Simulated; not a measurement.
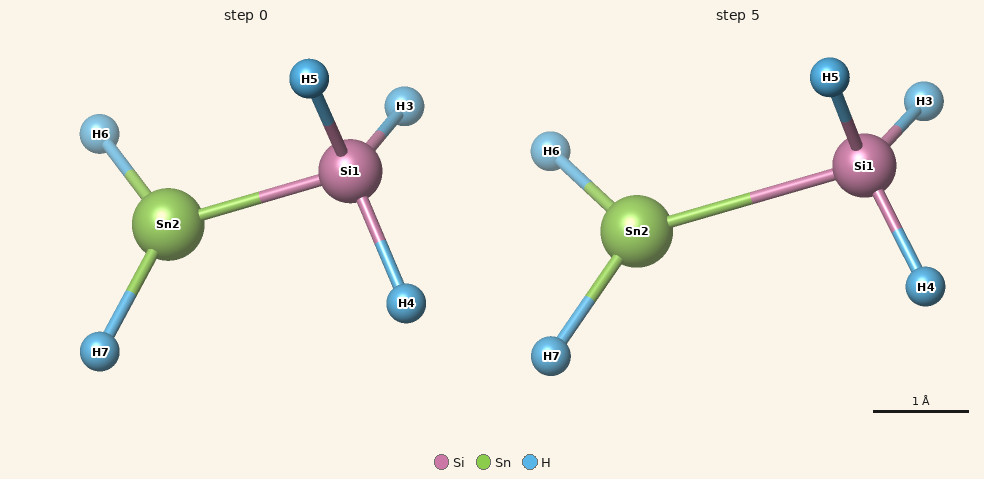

The structure of SnSiH5 (charge +1) before (left) and after (right) a relaxation, at one scale.

The picture is a ball-and-stick view, seen from a free direction.

All numbers below come from an electronic-structure code, RKS PBE-D4/def2-SVP. (force threshold 0.03 eV/Å; at most 250 steps)

Summarise the run.

Answer. After 5 geometry steps the energy has fallen by 2.124 eV. The largest force component goes from 6.1 to 0.012 eV/Å. The largest moves after the best rigid fit, 0.47 Å, are those of H6 and H7. Largest moves by element: H 0.47 Å, Sn 0.27 Å, Si 0.25 Å. Near-neighbour distances that change, for instance: Si1–Sn2 2.100 → 2.620 Å, Si1–H5 1.589 → 1.501 Å, Si1–H3 1.571 → 1.494 Å, Sn2–H6 1.702 → 1.726 Å. Among the angles between lasting bonds that change: H6–Sn2–H7 125.6° → 111.3°, Si1–Sn2–H6 117.3° → 124.4°, Sn2–Si1–H3 101.1° → 105.2°. The run took 3.5 s on 2 threads of Intel Xeon Platinum 8488C, with other jobs on the host.
